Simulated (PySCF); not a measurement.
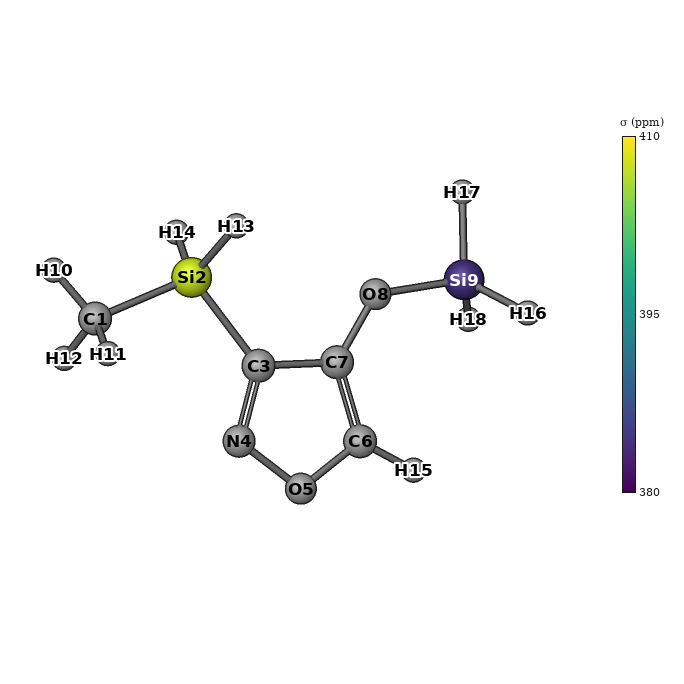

Atoms are coloured by their isotropic NMR shieldings (Si only, the others grey). The geometry was computed by an optimisation with GFN2-xTB. No frequency run is at hand to confirm it as a minimum. Level of theory: GIAO PBE0/pcSseg-1 NMR shielding, non-relativistic, gas phase (PySCF 2.14.0).

List the isotropic NMR shieldings of the Si atoms.

```json
{"atom": "Si2", "σ (ppm)": "407.5"}
{"atom": "Si9", "σ (ppm)": "384.4"}
```

The geometry is semi-empirical. Around Si such bond lengths and angles can be off by a tenth of an ångström or more and by several degrees, and values that hang on the shape move with them.

Time and hardware: the PBE0/pcSseg-1 NMR shielding run behind this (18 atoms in its input) took 77 s of wall time on one thread of Arm Neoverse N1, with a peak memory of 0.95 GiB. The host was shared with other jobs.
